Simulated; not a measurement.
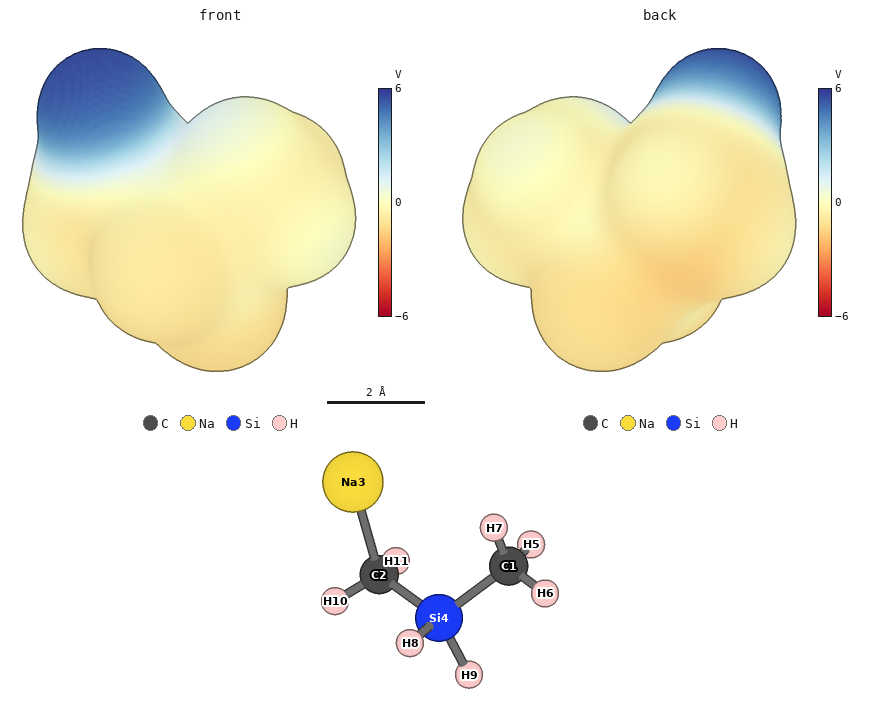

Figure 1: C$_{2}$H$_{7}$NaSi (SMILES C[SiH2][CH2][Na]). The molecular electrostatic potential painted on the density surface at 0.002 e/bohr³, seen from the front and from behind; the colour scale runs from red (negative) to blue (positive). The bare structure is drawn below in the same view.

Geometry: B3LYP/6-31G*.

These are results of isolated molecule in a Gaussian basis; Kohn-Sham density functional theory, functional PBE0, not measurements.

Input file:

```
crystal:
  periodic: [false, false, false]
  atoms:
    - {symbol: C, position_ang: [0.131658, -1.310881, 0.946609]}
    - {symbol: C, position_ang: [-1.771485, 0.505160, -0.737373]}
    - {symbol: Na, position_ang: [0.085658, 1.815042, -1.151575]}
    - {symbol: Si, position_ang: [-1.545710, -0.408132, 0.845819]}
    - {symbol: H, position_ang: [0.255357, -2.002294, 0.102783]}
    - {symbol: H, position_ang: [0.218119, -1.898071, 1.868866]}
    - {symbol: H, position_ang: [0.974915, -0.605854, 0.924676]}
    - {symbol: H, position_ang: [-1.601344, 0.551149, 2.001071]}
    - {symbol: H, position_ang: [-2.565924, -1.469169, 1.174772]}
    - {symbol: H, position_ang: [-2.626723, 1.192630, -0.709542]}
    - {symbol: H, position_ang: [-1.888908, -0.158735, -1.604444]}
basis:
  gaussian: {orbitals: def2-TZVPD}
output: {forces: true, orbitals: {seedname: orbitals}}
hamiltonian: {xc: {name: PBE0}}
```

Launched as:

```sh
dft run input.yaml --threads 1 --pin off --max-ram 2610MiB --events-out events.jsonl --progress --plain --runs-dir runs
```

### Describe the electrostatic potential map.

The most negative region (about −1.6 V, or −37 kcal/mol for a unit charge) lies over C2, the most positive (about +5.5 V, or +127 kcal/mol for a unit charge) over Na3.

### What dipole moment does the calculation give?

Its dipole moment is 7.31 D.

Timing: the run behind this (11 atoms in its input) took 15 s of wall time on one thread of Arm Neoverse V2. The host was shared, and the program was a development build.
